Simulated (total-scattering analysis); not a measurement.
# Which pairs make the peaks of G(r)? The case of liquid MgCl₂

Liquid MgCl₂ at 1050 K, in a periodic box of 72 atoms; ab initio molecular dynamics, DFT, PBE, plane waves, PAW, Langevin thermostat, no spin, fixed volume, run in the unnamed code. The density is 1.67 g/cm³, the mean pressure 0.7 GPa. All curves are averages over 1.0 ps. That is long enough for bond lengths and angles, too short for slow changes of the network. How it was made: a classical melt of SiO2 with the elements renamed and the cell rescaled, then run at 1560 K with the same functional and set to 1050 K at once.

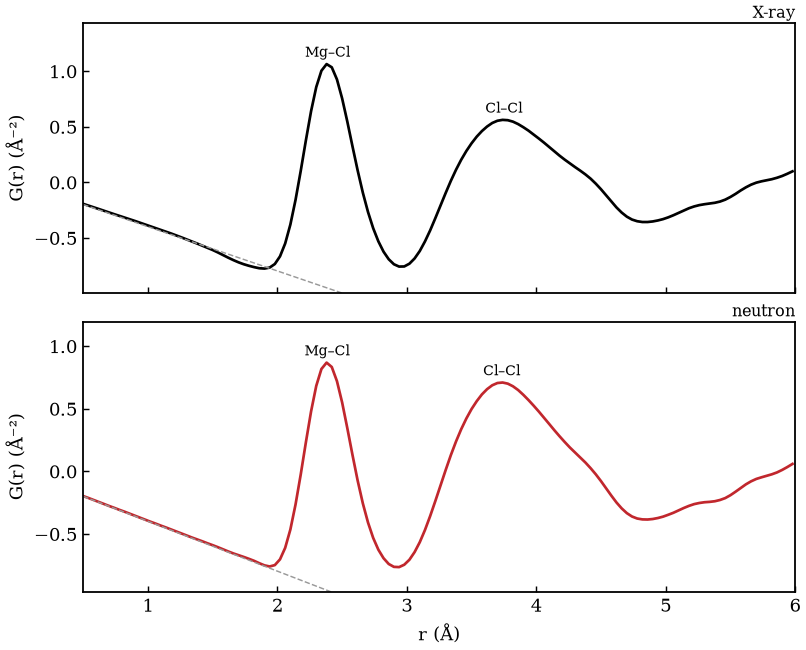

In the X-ray curve the peak at 2.39 Å comes mainly from Mg–Cl pairs and that at 3.75 Å from Cl–Cl pairs. In the neutron curve the peak at 2.38 Å comes mainly from Mg–Cl pairs and that at 3.73 Å from Cl–Cl pairs. X-rays bring out Mg–Cl (39 % of their weight at Q = 0, 34 % for neutrons), neutrons Cl–Cl (61 % against 55 %). The dashed line is −4πρ₀r, with 0.0317 atoms per Å³; G(r) runs along it at small r, where there are no pairs. The curves include the broadening of a measurement up to Q = 20 Å⁻¹ with a Lorch window.

Unless a measurement is named, the values are calculated.

Cost of the run (unnamed code, dynamics stopped short of 564 steps, PBE, MgCl2, 72 atoms, k-mesh 1×1×1, cutoff 330 eV): 1.6 h of wall time on 4 threads of Arm Neoverse V1, shared host.
